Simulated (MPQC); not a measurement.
# GeHF (SMILES [F][GeH]): UB88 exchange only/6-31G(d) (spherical functions)

Aim: the vertical singlet–triplet gap of GeHF at UB88 exchange only/6-31G* (spherical functions), from 2 runs. 

The calculation is run with MPQC 2.3.1.

2 further runs of the same task are left out: 1 that didn't finish, 1 set aside as unsound or not needed.

### 1 The structure to begin with

GeHF: 3 atoms, total charge 0, spin state singlet. SMILES: `[F][GeH]`. The coordinates come from a PBE0-D4/def2-TZVP relaxation.

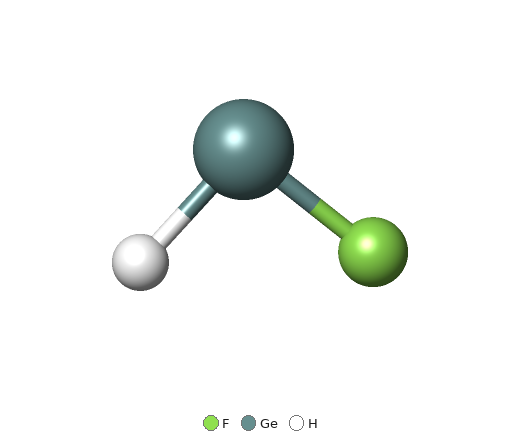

The structure, seen from a chosen angle (fluorine green, germanium teal, hydrogen white).

### 2 A single-point energy at UB88 exchange only/6-31G(d) (spherical functions)

mol.in

```
% FGeH
molecule<Molecule>: (
    symmetry = auto
    unit = angstrom
    { atoms geometry } = {
        F  [ 0.672100     1.012600     0.469700 ]
        Ge [ -0.657900     0.195200    -0.335600 ]
        H  [ -0.025200    -1.272700    -0.147400 ]
    }
)
basis<GaussianBasisSet>: (
    name = "6-31G*"
    molecule = $:molecule
    basisdir = "."
    puream = yes
)
mpqc: (
    checkpoint = no
    savestate = no
    restart = no
    do_energy = yes
    do_gradient = no
    optimize = no
    mole<UKS>: (
        molecule = $:molecule
        basis = $:basis
        total_charge = 0
        multiplicity = 1
        memory = 1000000000
        print_evals = yes
        maxiter = 80
        functional<StdDenFunctional>: ( name = "HFB" )
        integrator<RadialAngularIntegrator>: ( grid = medium )
        guess_wavefunction<UHF>: (
            molecule = $:molecule
            total_charge = 0
            multiplicity = 1
            memory = 1000000000
            value_accuracy = 1e-3
            basis<GaussianBasisSet>: (
                name = "STO-3G"
                molecule = $:molecule
            )
        )
    )
)
```

The basis set 6-31G* is read from a file made from the Basis Set Exchange's data (not shown).

Started as:

```
$ mpqc mol.in > mol.out
```

Output (excerpt; [...] marks lines left out):

```text
MPQC: Massively Parallel Quantum Chemistry
[...]
      USCF::init: total charge = 0
[...]
      iter     1 energy = -2149.2747617348 delta = 5.63416e-01
[...]
  WARNING: BeckeIntegrationWeight usually uses the atomic maximum
           probability radius, however this is not available for
[...]
  Integrated electron density error = 0.003463658395
  iter     1 energy = -2172.8417498443 delta = 2.64231e-01
[...]
  Integrated electron density error = -0.000614956605
  iter    15 energy = -2175.3044783264 delta = 1.90064e-06
  Integrated electron density error = -0.000614980879
  iter    16 energy = -2175.3044782928 delta = 5.28584e-06
  Integrated electron density error = -0.000614975746
  iter    17 energy = -2175.3044782908 delta = 1.98283e-06
  Integrated electron density error = -0.000614959245
  iter    18 energy = -2175.3044782942 delta = 1.91403e-06
[...]
  <S^2>      = -0.000000
  total scf energy = -2175.3044782942
Value of the MolecularEnergy: -2175.3044782942
[...]
        symmetry = cs
[...]
        nbasis = 48
[...]
      nalpha = 21
      nbeta = 21
[...]
```

It took 6.9 s on 1 thread of Arm Neoverse V1, shared host.

### 3 The triplet at the same level

job.in

```
% FGeH
molecule<Molecule>: (
    symmetry = auto
    unit = angstrom
    { atoms geometry } = {
        F  [ 0.672100       1.012600       0.469700 ]
        Ge [ -0.657900       0.195200      -0.335600 ]
        H  [ -0.025200      -1.272700      -0.147400 ]
    }
)
basis<GaussianBasisSet>: (
    name = "6-31G*"
    molecule = $:molecule
    basisdir = "."
    puream = yes
)
mpqc: (
    checkpoint = no
    savestate = no
    restart = no
    do_energy = yes
    do_gradient = no
    optimize = no
    mole<UKS>: (
        molecule = $:molecule
        basis = $:basis
        total_charge = 0
        multiplicity = 3
        memory = 1000000000
        print_evals = yes
        maxiter = 80
        functional<StdDenFunctional>: ( name = "HFB" )
        integrator<RadialAngularIntegrator>: ( grid = medium )
        guess_wavefunction<UHF>: (
            molecule = $:molecule
            total_charge = 0
            multiplicity = 3
            memory = 1000000000
            value_accuracy = 1e-3
            basis<GaussianBasisSet>: (
                name = "STO-3G"
                molecule = $:molecule
            )
        )
    )
)
```

The basis set 6-31G* is read from a file made from the Basis Set Exchange's data (not shown).

Started as:

```
$ mpqc job.in > job.out
```

Output (excerpt; [...] marks lines left out):

```text
MPQC: Massively Parallel Quantum Chemistry
[...]
      USCF::init: total charge = 0
[...]
      iter     1 energy = -2149.2033998125 delta = 5.58126e-01
[...]
  WARNING: BeckeIntegrationWeight usually uses the atomic maximum
           probability radius, however this is not available for
[...]
  Integrated electron density error = 0.003764904926
  iter     1 energy = -2172.7675859488 delta = 2.62818e-01
[...]
  Integrated electron density error = -0.000605559563
  iter    21 energy = -2175.2391120292 delta = 3.76814e-06
  Integrated electron density error = -0.000605553216
  iter    22 energy = -2175.2391120513 delta = 2.15401e-06
  Integrated electron density error = -0.000605551251
  iter    23 energy = -2175.2391120596 delta = 1.62370e-06
  Integrated electron density error = -0.000605549002
  iter    24 energy = -2175.2391120673 delta = 1.04649e-06
[...]
  <S^2>      = 2.004016
  total scf energy = -2175.2391120673
Value of the MolecularEnergy: -2175.2391120673
[...]
        symmetry = cs
[...]
        nbasis = 48
[...]
      nalpha = 22
      nbeta = 20
[...]
```

Wall time 9.3 s (1 thread of Arm Neoverse V1, shared host); peak memory 0.1 GiB.

### 4 Results

Level: UB88 exchange only/6-31G* (spherical functions).

| quantity | value |
| --- | --- |
| singlet: total energy | -2175.30448 Eh |
| triplet: total energy | -2175.23911 Eh |
| triplet: ⟨S²⟩ | 2.004 |
| vertical energy of the triplet above the singlet | 1.779 eV |

**Reading.** At this shape the triplet lies 1.78 eV (172 kJ/mol) above the singlet.
